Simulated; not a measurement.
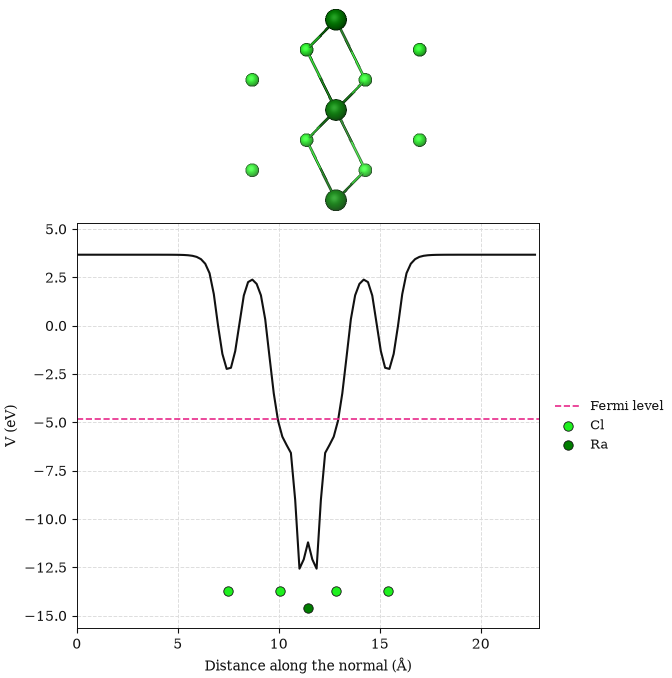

Plane-averaged electrostatic potential energy of an electron across the slab; circles at the bottom mark the heights of the atoms. The structure is drawn too.

The material is a (001) slab cut from RaCl₂ (P-3m1), unrelaxed, of composition RaCl₄ (not the bulk's), ended by Cl planes, 5 atoms in the cell.

DFT PBE+D3(BJ), scalar-relativistic, plane waves, PAW, no spin polarisation, 6×6×1 k mesh, 600 eV cutoff.

Q: Read off the work function of each face.

A: The work function is 8.51 eV, the same on both faces. The two vacuum levels agree, so the slab has no net dipole along its normal.

Q: How thick are slab and vacuum?

A: The outermost atoms are 7.9 Å apart, which leaves 15.0 Å of vacuum in a cell 22.9 Å high.

Spin-orbit coupling is left out, which matters for Ra.

The PBE+D3(BJ) single point behind this (5 atoms in its input) took 19 s on 2 threads of Arm Neoverse V1, with a peak memory of 1.5 GiB. The host was shared, so the time is rough. The program was a development build.
